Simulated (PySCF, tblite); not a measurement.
# C4H10AsN3Si: geometry, infrared bands and NMR shifts

What infrared bands and NMR shifts should C4H10AsN3Si (`C=N[Si@]([AsH2])(CC#N)NC`) show?

Programs: tblite 0.8.0 and PySCF 2.14.0, with density-fitted response routines of our own. Each step states its level of theory. These are calculated values for one molecule in the gas phase, unless marked as measured. Atoms are numbered from 0 throughout.

### 1 Starting geometry

19 atoms, charge 0, multiplicity 1; geometry from: force field or distance geometry start.

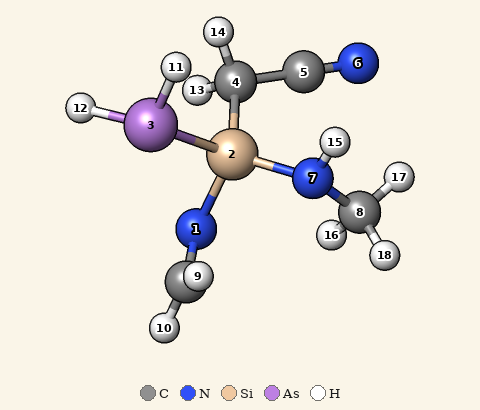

The starting geometry (carbon grey, nitrogen blue, silicon light orange, arsenic purple, hydrogen white), atoms numbered.

### 2 Relaxing the molecule with GFN2-xTB

The job: settings as JSON, then the geometry in Å.

```
{"job": {"kind": "relax", "xc": "GFN2-xTB", "basis": "xTB"}, "charge": 0, "multiplicity": 1}
C     -0.593900    -2.111200    -1.297600
N     -0.439700    -0.818400    -1.397400
Si    -0.471600     0.047800     0.182400
As    -2.583400    -0.413400     1.063400
C     -0.399200     1.871900    -0.146500
C      0.925400     2.435300     0.026600
N      1.986200     2.890300     0.172800
N      0.838500    -0.579900     1.171400
C      2.127300    -0.616200     0.550700
H     -0.755500    -2.538000    -0.316200
H     -0.584300    -2.673300    -2.224100
H     -2.757200     0.089300     2.518000
H     -3.673700     0.116700     0.097600
H     -0.749200     2.107700    -1.194200
H     -1.117700     2.431200     0.514000
H      0.828200    -0.275400     2.161000
H      2.036400    -0.598600    -0.548600
H      2.767300     0.230500     0.843400
H      2.606600    -1.586900     0.846100
```

The run is started by

```sh
> OMP_NUM_THREADS=1 python probes_run.py task.json out
```

The driver reads the jobs from task.json and runs them one after another.

The log of the run:

```text
step      E/eV     max force
  0    -719.17000    3.423
  1    -719.44882    5.727
  2    -719.60919    5.091
  3    -719.86713    2.591
  4    -720.07686    1.356
  5    -720.26193    1.063
  6    -720.31982    0.805
  7    -720.38679    0.527
  8    -720.41272    0.570
  9    -720.42476    0.323
 10    -720.43639    0.337
 11    -720.44758    0.361
 12    -720.45564    0.248
 13    -720.46127    0.199
 14    -720.46789    0.296
 15    -720.47717    0.411
 16    -720.48754    0.441
 17    -720.49630    0.255
 18    -720.50229    0.149
 19    -720.50671    0.177
 20    -720.51139    0.223
 21    -720.51585    0.180
 22    -720.52018    0.165
 23    -720.52580    0.200
 24    -720.53368    0.331
 25    -720.54331    0.349
 26    -720.55261    0.223
 27    -720.55912    0.144
 28    -720.56276    0.139
 29    -720.56583    0.141
 30    -720.56922    0.161
 31    -720.57226    0.181
 32    -720.57478    0.153
 33    -720.57717    0.142
 34    -720.57989    0.154
 35    -720.58291    0.154
 36    -720.58547    0.144
 37    -720.58693    0.085
 38    -720.58770    0.075
 39    -720.58840    0.076
 40    -720.58921    0.083
 41    -720.58997    0.074
 42    -720.59055    0.051
 43    -720.59105    0.050
 44    -720.59160    0.077
 45    -720.59221    0.094
 46    -720.59272    0.061
 47    -720.59303    0.039
 48    -720.59324    0.038
 49    -720.59355    0.055
 50    -720.59391    0.059
 51    -720.59423    0.035
 52    -720.59444    0.028
 53    -720.59460    0.032
 54    -720.59481    0.049
 55    -720.59513    0.056
 56    -720.59557    0.048
 57    -720.59609    0.047
 58    -720.59658    0.046
 59    -720.59698    0.056
 60    -720.59728    0.044
 61    -720.59747    0.025
 62    -720.59760    0.026
 63    -720.59773    0.028
 64    -720.59790    0.039
 65    -720.59816    0.040
 66    -720.59848    0.050
 67    -720.59877    0.046
 68    -720.59902    0.031
 69    -720.59921    0.027
 70    -720.59939    0.026
 71    -720.59954    0.025
 72    -720.59966    0.022
 73    -720.59977    0.024
 74    -720.59988    0.028
 75    -720.59999    0.027
 76    -720.60011    0.032
 77    -720.60022    0.034
 78    -720.60032    0.023
 79    -720.60040    0.019
 80    -720.60045    0.017
 81    -720.60050    0.018
 82    -720.60057    0.022
 83    -720.60068    0.026
 84    -720.60083    0.035
 85    -720.60103    0.042
 86    -720.60125    0.042
 87    -720.60149    0.042
 88    -720.60178    0.041
 89    -720.60221    0.048
 90    -720.60276    0.055
 91    -720.60334    0.053
 92    -720.60390    0.057
 93    -720.60437    0.064
 94    -720.60473    0.074
 95    -720.60445    0.207
 96    -720.60526    0.044
 97    -720.60544    0.042
 98    -720.60576    0.028
 99    -720.60594    0.032
100    -720.60626    0.035
101    -720.60653    0.060
102    -720.60675    0.036
103    -720.60694    0.035
104    -720.60711    0.031
105    -720.60724    0.071
106    -720.60737    0.034
107    -720.60757    0.057
108    -720.60786    0.070
109    -720.60821    0.058
110    -720.60871    0.071
111    -720.60946    0.082
112    -720.61038    0.256
113    -720.61084    0.137
114    -720.61253    0.342
115    -720.61365    0.065
116    -720.61470    0.085
117    -720.61573    0.412
118    -720.61672    0.086
119    -720.61751    0.055
120    -720.61716    0.455
121    -720.61886    0.125
122    -720.61933    0.051
123    -720.61960    0.312
124    -720.62029    0.050
125    -720.62060    0.034
126    -720.62147    0.084
127    -720.62177    0.032
128    -720.62216    0.035
129    -720.62256    0.044
130    -720.62301    0.069
131    -720.62341    0.114
132    -720.62389    0.112
133    -720.62447    0.166
134    -720.62523    0.156
135    -720.62599    0.145
136    -720.62696    0.108
137    -720.62807    0.156
138    -720.62899    0.163
139    -720.62335    0.816
140    -720.63039    0.154
141    -720.63106    0.127
142    -720.62771    1.025
143    -720.63279    0.071
144    -720.63349    0.101
145    -720.63329    0.546
146    -720.63479    0.127
147    -720.63525    0.132
148    -720.63632    0.391
149    -720.63717    0.064
150    -720.63772    0.034
151    -720.63855    0.088
152    -720.63900    0.041
153    -720.63935    0.040
154    -720.63959    0.044
155    -720.63988    0.040
156    -720.64028    0.094
157    -720.64088    0.054
158    -720.64138    0.125
159    -720.64194    0.088
160    -720.64249    0.077
161    -720.64319    0.071
162    -720.64399    0.092
163    -720.64255    0.548
164    -720.64528    0.317
165    -720.64620    0.085
166    -720.64788    0.152
167    -720.64879    0.564
168    -720.65121    0.092
169    -720.65225    0.131
170    -720.65450    0.171
171    -720.65586    0.214
172    -720.65683    0.188
173    -720.65807    0.092
174    -720.65886    0.071
175    -720.65959    0.046
176    -720.66015    0.089
177    -720.66047    0.044
178    -720.66085    0.035
179    -720.66107    0.028
180    -720.66127    0.031
181    -720.66145    0.049
182    -720.66165    0.050
183    -720.66197    0.056
184    -720.66233    0.055
185    -720.66290    0.051
186    -720.66355    0.085
187    -720.66423    0.057
188    -720.66476    0.147
189    -720.66531    0.134
190    -720.66576    0.097
191    -720.66613    0.099
192    -720.66676    0.118
193    -720.66723    0.067
194    -720.66762    0.083
195    -720.66787    0.053
196    -720.66803    0.081
197    -720.66822    0.040
198    -720.66840    0.028
199    -720.66854    0.034
200    -720.66870    0.044
201    -720.66887    0.036
202    -720.66906    0.037
203    -720.66925    0.050
204    -720.66944    0.052
205    -720.66968    0.055
206    -720.66993    0.032
207    -720.67019    0.030
208    -720.67048    0.049
209    -720.67071    0.051
210    -720.67097    0.044
211    -720.67108    0.026
212    -720.67117    0.021
213    -720.67129    0.025
214    -720.67142    0.025
215    -720.67154    0.029
216    -720.67166    0.030
217    -720.67177    0.032
218    -720.67186    0.024
219    -720.67191    0.015
220    -720.67195    0.013
221    -720.67198    0.013
222    -720.67202    0.011
223    -720.67206    0.018
224    -720.67209    0.014
225    -720.67213    0.021
226    -720.67217    0.016
227    -720.67221    0.018
228    -720.67224    0.012
229    -720.67226    0.013
230    -720.67228    0.012
231    -720.67229    0.011
232    -720.67230    0.009
```

The steps of the relaxation: (not every step is listed)

| step | energy from step 0 (eV) | largest force (eV/Å) |
| --- | --- | --- |
| 0 | 0.0000 | 3.4234 |
| 1 | -0.2788 | 5.7272 |
| 2 | -0.4392 | 5.0905 |
| 3 | -0.6971 | 2.5910 |
| 4 | -0.9069 | 1.3561 |
| 5 | -1.0919 | 1.0629 |
| 6 | -1.1498 | 0.8047 |
| 7 | -1.2168 | 0.5270 |
| 8 | -1.2427 | 0.5700 |
| 29 | -1.3958 | 0.1405 |
| 50 | -1.4239 | 0.0592 |
| 71 | -1.4295 | 0.0249 |
| 92 | -1.4339 | 0.0573 |
| 113 | -1.4408 | 0.1367 |
| 134 | -1.4552 | 0.1558 |
| 155 | -1.4699 | 0.0399 |
| 176 | -1.4902 | 0.0892 |
| 197 | -1.4982 | 0.0400 |
| 218 | -1.5019 | 0.0239 |
| 227 | -1.5022 | 0.0179 |
| 228 | -1.5022 | 0.0121 |
| 229 | -1.5023 | 0.0127 |
| 230 | -1.5023 | 0.0122 |
| 231 | -1.5023 | 0.0111 |
| 232 | -1.5023 | 0.0086 |

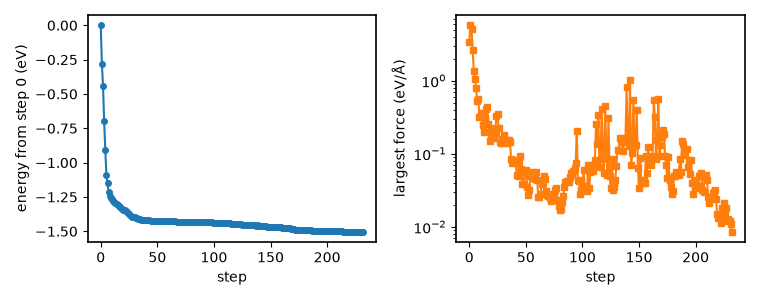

Energy and largest force along the relaxation.

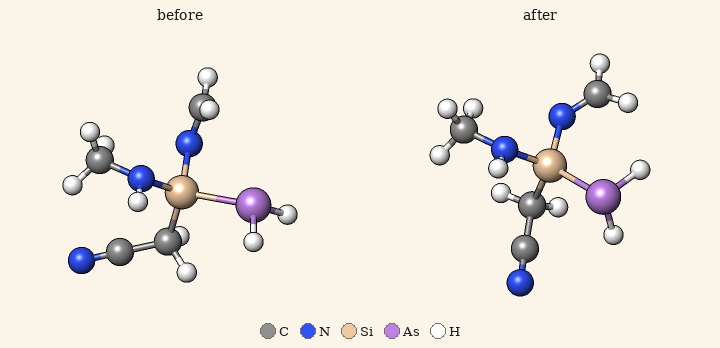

Before and after, at one scale.

Close pairs (by a distance rule), those that changed most:

```csv
bond,before (Å),after (Å),change (Å)
Si2–C4,1.855,1.945,+0.090
C0–N1,1.306,1.244,-0.061
N1–Si2,1.802,1.748,-0.054
As3–H11,1.549,1.496,-0.052
As3–H12,1.550,1.507,-0.043
C4–H13,1.130,1.089,-0.041
C4–H14,1.125,1.090,-0.035
Si2–N7,1.757,1.724,-0.034
```

The end geometry stands in the next job.

### 3 Harmonic vibrations with GFN2-xTB

The job: settings as JSON, then the geometry in Å.

```
{"job": {"kind": "ir", "xc": "GFN2-xTB", "basis": "xTB"}, "charge": 0, "multiplicity": 1}
C     -1.293537    -1.850791    -1.431291
N     -0.396889    -1.056473    -1.094265
Si    -0.295275    -0.078564     0.351009
As    -1.970292    -0.177052     1.969205
C     -0.075069     1.680110    -0.450401
C     -0.101120     2.626326     0.608823
N     -0.144000     3.320956     1.519911
N      1.150366    -0.646863     1.098623
C      2.426482    -0.700492     0.422344
H     -2.203538    -2.041123    -0.841896
H     -1.204984    -2.403190    -2.362375
H     -2.526769     1.155979     1.578869
H     -2.906876    -0.822258     0.979807
H      0.880464     1.730523    -0.970011
H     -0.871391     1.901965    -1.160860
H      1.256954    -0.458916     2.085402
H      2.249753    -0.956011    -0.618624
H      2.960445     0.255055     0.466221
H      3.055473    -1.469931     0.872374
```

The log of the run:

```text
mode    cm-1     km/mol
  1     -27.2      2.88
  2      37.1      3.91
  3      46.3      1.64
  4      66.9      2.95
  5      87.0     10.51
  6     103.0      1.27
  7     119.8      2.71
  8     137.9      2.55
  9     156.7      1.76
 10     176.4      8.52
 11     216.7     19.35
 12     259.7      3.36
 13     318.4     15.62
 14     370.3      2.79
 15     392.0     42.66
 16     469.1      7.73
 17     482.9     87.12
 18     502.4     10.72
 19     647.3     71.31
 20     660.5     23.61
 21     678.8     22.63
 22     718.6     66.84
 23     737.3    142.61
 24     824.7    118.11
 25    1002.0      2.06
 26    1015.5    146.45
 27    1019.2     24.29
 28    1057.3      3.16
 29    1062.4     27.28
 30    1108.7      2.32
 31    1137.1     27.59
 32    1145.1    113.76
 33    1151.3     86.04
 34    1354.3     70.41
 35    1408.3      8.76
 36    1413.2      0.92
 37    1438.3      2.46
 38    1488.6      3.85
 39    1499.7      2.32
 40    1765.6     98.10
 41    1875.4    597.32
 42    1955.5    555.47
 43    2385.4    303.91
 44    2788.1    101.03
 45    2911.5     61.75
 46    2980.9     17.51
 47    2981.4     51.65
 48    2985.7     46.94
 49    2996.1      8.98
 50    3046.4     15.33
 51    3419.8      6.75
```

Which atoms move in the most intense modes:

```csv
cm⁻¹,km/mol,atoms
737,142.6,"Si2 43 %, N1 28 %"
825,118.1,"Si2 41 %, N7 24 %"
1016,146.4,"H12 42 %, H11 42 %"
1145,113.8,"C4 27 %, H14 18 %, H13 16 %"
1875,597.3,H12 98 %
1956,555.5,H11 99 %
2385,303.9,"C5 60 %, N6 39 %"
2788,101.0,H9 93 %
```

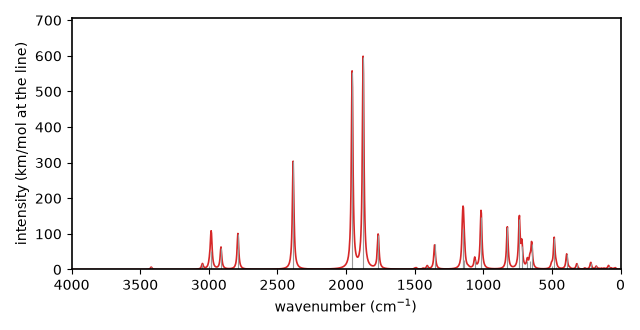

The infrared spectrum from these modes, unscaled. Lines are broadened to a width of 14 cm⁻¹ (Lorentzian).

### 4 Nuclear shieldings: PBE0/pcSseg-1

Settings changed since step 3:

```diff
@@ -1,2 +1,2 @@
-{"job": {"kind": "ir", "xc": "GFN2-xTB", "basis": "xTB"}, "charge": 0, "multiplicity": 1}
+{"job": {"kind": "nmr", "xc": "PBE0", "basis": "pcSseg-1"}, "charge": 0, "multiplicity": 1}
 C     -1.293537    -1.850791    -1.431291
```

Method: GIAO PBE0/pcSseg-1 NMR shielding, non-relativistic, gas phase.

The log of the run:

```text
coarse grid: 74544 points
cycle   1  E = -2846.9168511943  dE =  2.461e-01  |g| = 9.085e-01  |ddm| = 4.145e+00
cycle   2  E = -2846.7152839079  dE =  2.016e-01  |g| = 1.238e+00  |ddm| = 1.661e+00
cycle   3  E = -2846.9961293433  dE = -2.808e-01  |g| = 3.716e-01  |ddm| = 1.277e+00
cycle   4  E = -2847.0227256545  dE = -2.660e-02  |g| = 1.022e-01  |ddm| = 2.729e-01
cycle   5  E = -2847.0244134814  dE = -1.688e-03  |g| = 4.434e-02  |ddm| = 1.072e-01
cycle   6  E = -2847.0248214441  dE = -4.080e-04  |g| = 9.778e-03  |ddm| = 3.756e-02
cycle   7  E = -2847.0248412356  dE = -1.979e-05  |g| = 3.387e-03  |ddm| = 1.075e-02
cycle   8  E = -2847.0248434782  dE = -2.243e-06  |g| = 7.754e-04  |ddm| = 3.171e-03
final grid: 156528 points
cycle   9  E = -2847.0248646637  dE = -7.763e-08  |g| = 1.125e-03  |ddm| = 4.190e-03
cycle  10  E = -2847.0248641911  dE =  4.726e-07  |g| = 1.871e-03  |ddm| = 2.695e-03
cycle  11  E = -2847.0248649257  dE = -7.346e-07  |g| = 3.732e-04  |ddm| = 1.635e-03
cycle  12  E = -2847.0248649555  dE = -2.980e-08  |g| = 4.249e-05  |ddm| = 2.916e-04
cycle  13  E = -2847.0248649559  dE = -3.802e-10  |g| = 1.604e-05  |ddm| = 5.613e-05
converged SCF energy = -2847.0248649559

GIAO shielding tensors (ppm)
atom      isotropic    diamagn.    paramagn.     s11        s22        s33       span
  0 C       17.139     252.999    -235.860    -74.530     -2.000    127.947    202.477
  1 N     -151.642     334.567    -486.210   -530.999   -202.668    278.740    809.740
  2 Si     341.390     882.876    -541.486    298.536    321.590    404.044    105.507
  3 As    2097.555    2881.785    -784.230   1960.664   2065.348   2266.654    305.991
  4 C      179.795     258.710     -78.915    166.005    180.430    192.951     26.946
  5 C       62.774     262.069    -199.294    -52.554    -46.948    287.825    340.379
  6 N      -28.101     341.186    -369.287   -203.674   -184.300    303.671    507.346
  7 N      226.894     324.748     -97.854    197.958    233.989    248.735     50.777
  8 C      156.642     244.210     -87.569    131.059    150.586    188.280     57.221
  9 H       23.162      30.804      -7.642     21.072     21.859     26.555      5.483
 10 H       23.233      28.747      -5.513     21.419     23.283     24.998      3.579
 11 H       30.068      31.796      -1.728     21.256     25.506     43.441     22.185
 12 H       29.890      31.328      -1.438     21.991     24.889     42.791     20.800
 13 H       29.397      31.967      -2.569     25.331     27.349     35.512     10.181
 14 H       30.409      30.978      -0.570     26.152     28.298     36.776     10.624
 15 H       30.711      34.055      -3.344     21.490     31.427     39.215     17.725
 16 H       28.347      29.981      -1.633     23.316     27.385     34.341     11.026
 17 H       28.761      29.321      -0.559     22.925     27.383     35.975     13.050
 18 H       28.884      27.569       1.316     23.389     26.435     36.829     13.440
```

Run time: 1.8 min. Hardware: 1 thread of Arm Neoverse N1, shared host; peak memory 1.1 GiB.

Shifts follow as δ = σ(reference) − σ, with reference shieldings (ppm) from runs at the same level and on the same kind of geometry: ¹H TMS 31.72, ¹³C TMS 186.9, ²⁹Si TMS 349.2, ¹⁵N NH3 267.7, ⁷⁵As AsH3 1989. The references are single molecules in the gas phase, so shifts against H2O, NH3, PH3, H3PO4 or CFCl3 are not on the usual liquid scales and can be off by tens of ppm. Shifts against hydride references such as AlH4− lie on their own scale. Atoms listed in one row are averaged.

```
        atoms                                          environment  σ (ppm)  δ (ppm)
           C0                                           C=N carbon     17.1    169.8
           C5                                       nitrile carbon     62.8    124.2
           C8                            methyl carbon bonded to N    156.6     30.3
           C4                 sp3 CH2 bonded to Si, α to a nitrile    179.8      7.1
           H9                             hydrogen on a C=N carbon    23.16     8.55
          H10                             hydrogen on a C=N carbon    23.23     8.48
H16, H17, H18              hydrogen on a methyl carbon bonded to N    28.66     3.05
          H13  hydrogen on an sp3 CH2 bonded to Si, α to a nitrile    29.40     2.32
     H11, H12                  hydrogen on an arsenic bonded to Si    29.98     1.74
          H14  hydrogen on an sp3 CH2 bonded to Si, α to a nitrile    30.41     1.31
          H15               hydrogen on a nitrogen bonded to C, Si    30.71     1.01
           N1                                       imine nitrogen   -151.6    419.4
           N6                                     nitrile nitrogen    -28.1    295.8
           N7                          nitrogen bonded to C, Si, H    226.9     40.8
          Si2                         silicon bonded to C, As, 2 N    341.4      7.8
          As3                            arsenic bonded to Si, 2 H     2098     -109
```

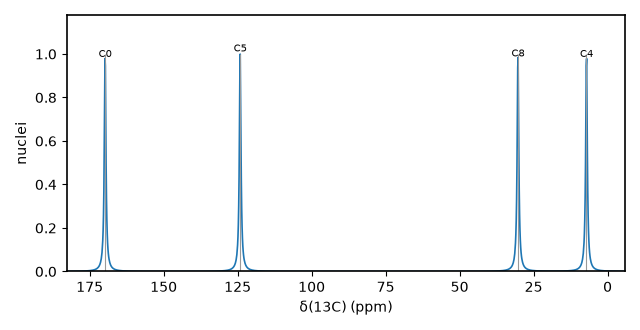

¹³C lines at the computed shifts, without couplings. Lines are broadened to a width of 0.65 ppm (Lorentzian).

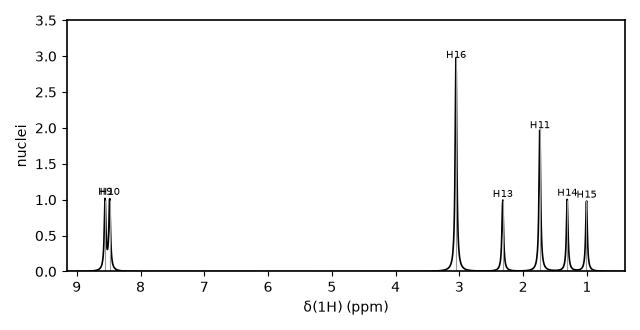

¹H lines at the computed shifts, without couplings. Lines are broadened to a width of 0.03 ppm (Lorentzian).

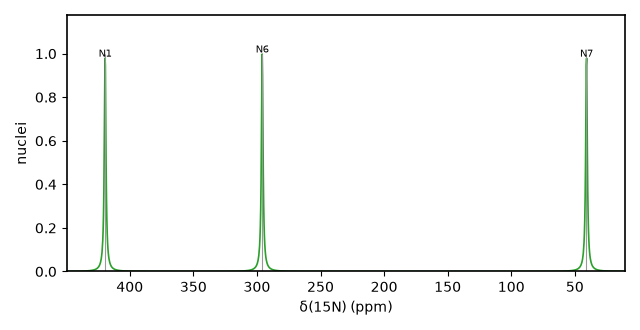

¹⁵N lines at the computed shifts, without couplings. Lines are broadened to a width of 2 ppm (Lorentzian).

Charges from the same density, by scheme (e):

```csv
atoms,Mulliken,IAO,Hirshfeld,ESP fit
C0,0.04,-0.07,0.03,0.14
N1,-0.55,-0.51,-0.22,-0.48
Si2,1.12,1.06,0.38,0.82
As3,-0.39,-0.06,0.05,-0.24
C4,-0.51,-0.60,-0.14,-0.81
C5,0.01,0.14,0.07,0.51
N6,-0.26,-0.28,-0.25,-0.52
N7,-0.67,-0.66,-0.24,-0.67
C8,-0.11,-0.30,-0.07,0.05
```

Hirshfeld charges:

C0 0.03; N1 -0.22; Si2 0.38; As3 0.05; C4 -0.14; C5 0.07; N6 -0.25; N7 -0.24; C8 -0.07; H9 0.04; H10 0.05; H11 -0.02; H12 -0.03; H13 0.07; H14 0.06; H15 0.11; H16 0.04; H17 0.04; H18 0.05

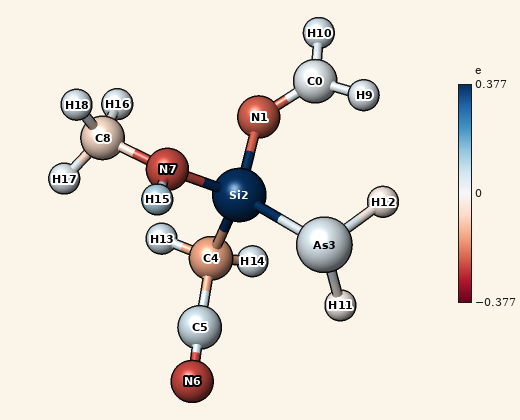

Hirshfeld charges, as colours on the atoms.

Mayer bond orders: C0–N1 1.99, N1–Si2 0.91, Si2–As3 0.89, Si2–C4 0.76, C4–C5 1.05, C5–N6 3.02, Si2–N7 1.08, N7–C8 0.96.

### 5 Outcome

| quantity | value |
| --- | --- |
| strongest single infrared mode (GFN2-xTB) | 1875 cm⁻¹, 597 km/mol |
| zero-point energy (GFN2-xTB) | 83.8 kcal/mol |
| ¹³C shifts against TMS (PBE0/pcSseg-1) | 169.8, 124.2, 30.3, 7.1 ppm |
| ¹H shifts against TMS (PBE0/pcSseg-1, means over atoms taken as alike) | 8.55, 8.48, 3.05, 2.32, 1.74, 1.31, 1.01 ppm |
| ¹⁵N shifts against NH3 (PBE0/pcSseg-1) | 419.4, 295.8, 40.8 ppm |
| ²⁹Si shifts against TMS (PBE0/pcSseg-1) | 7.8 ppm |
| ⁷⁵As shifts against AsH3 (PBE0/pcSseg-1) | -109 ppm |

What this shows: Relaxing lowered the energy by 1.502 eV in 232 steps; the close pair that moved most is Si2–C4, from 1.855 to 1.945 Å. The lowest mode is imaginary (27i cm⁻¹), so the xTB geometry is not a minimum. The strongest single mode, at 1875 cm⁻¹, moves mainly H12. GFN2-xTB is a fitted tight-binding method: band positions and strengths are rough. Its intensities can rank the bands wrongly. At PBE0/pcSseg-1: The widest tensor belongs to N1: span 810 ppm, with a paramagnetic part of -486 ppm. Spin-orbit coupling is left out, which matters for shieldings and couplings at and beside the heavy atoms.
